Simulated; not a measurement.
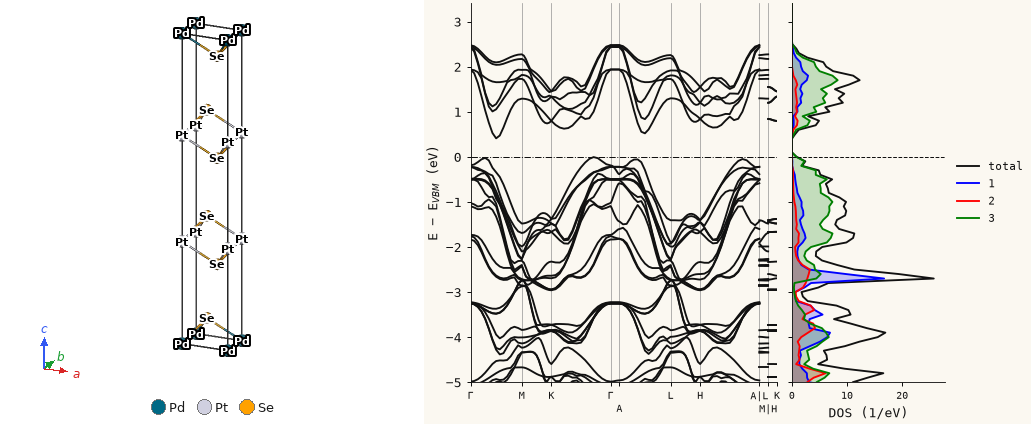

Band structure and density of states, beside the structure. Energies are counted from the top of the valence band. The partial curves are projected on Löwdin-orthogonalised atomic shells.

Calculation on PdPt2Se6, space group P-3m1 (No. 164), 9 atoms in the cell.

DFT PBE, scalar-relativistic, plane waves, PAW, no spin polarisation, 12×12×2 k mesh, 420 eV cutoff, Gaussian smearing of 0.02 eV.

Assign each number in the legend. The candidates: Pd 4d, Pt 5d, Se 4p.

1 is Pt 5d; 2 is Pd 4d; 3 is Se 4p.

Read off the fundamental gap and say whether it is direct.

The bands leave a gap. The gap along this path is 0.42 eV and indirect, from the valence-band top between K and Γ to the conduction-band bottom between Γ and M; the smallest direct gap is 0.68 eV, between A and L.

The structure is an invented one, so it need not be a known or stable phase. Spin-orbit coupling is left out, which matters for Pt.

Time and hardware: the PBE single point behind this (9 atoms in its input) took 4.4 min of wall time on one thread of Arm Neoverse V2, with a peak memory of 1.6 GiB. The host was shared, so the time is rough. The program was a development build.
